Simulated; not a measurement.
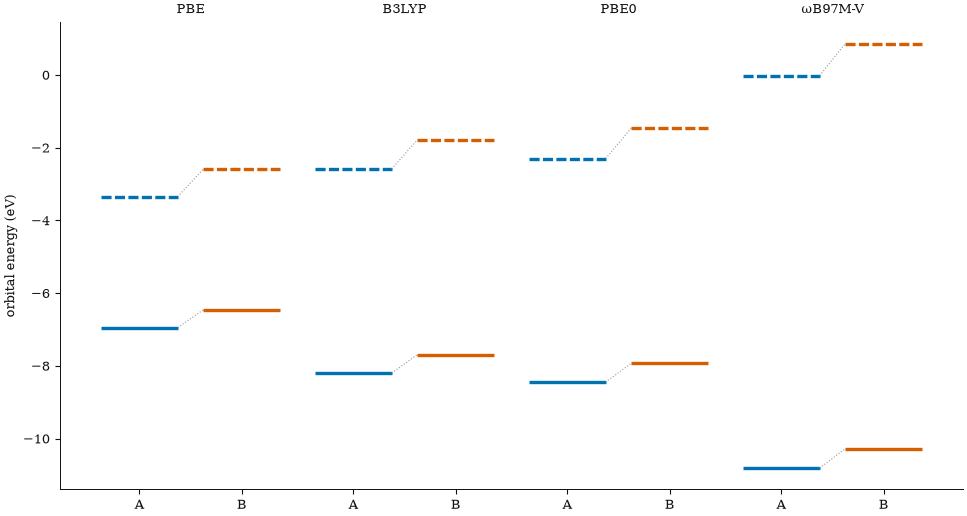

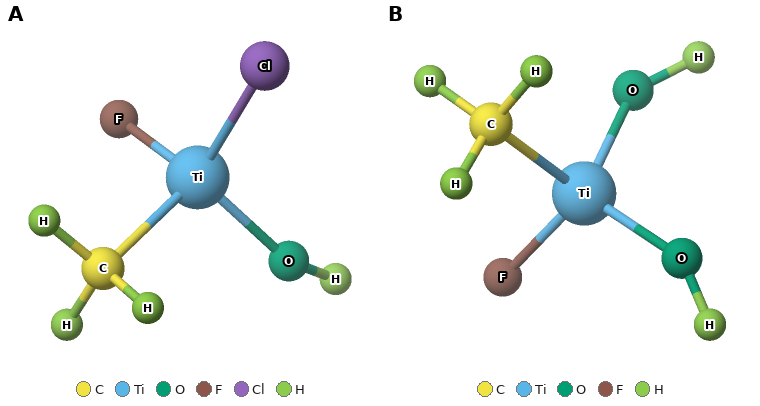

One change: A, CH₄ClFOTi (SMILES [CH3][Ti@@]([OH])([F])[Cl]), becomes B, CH₅FO₂Ti (SMILES [CH3][Ti]([OH])([OH])[F]). Cl on Ti is replaced by OH. HOMO (solid) and LUMO (dashed) computed in def2-TZVPP at PBE0-D4/def2-TZVP geometries, both minima by their frequencies, gas phase. Empty levels above zero depend strongly on the basis.

> What does the change do to HOMO and LUMO?

PBE: the HOMO rises by 0.49 eV, the LUMO rises by 0.76 eV, and the separation goes from 3.60 to 3.87 eV. B3LYP: the HOMO rises by 0.51 eV, the LUMO rises by 0.80 eV, and the separation goes from 5.61 to 5.90 eV. PBE0: the HOMO rises by 0.52 eV, the LUMO rises by 0.84 eV, and the separation goes from 6.15 to 6.47 eV. ωB97M-V: the HOMO rises by 0.54 eV, the LUMO rises by 0.88 eV, and the separation goes from 10.80 to 11.14 eV.

> Do the functionals agree on the effect?

They agree on the direction for both levels; the HOMO shift lies between 0.49 and 0.54 eV and the LUMO shift between 0.76 and 0.88 eV, while the separations themselves differ by up to 7.3 eV between functionals.
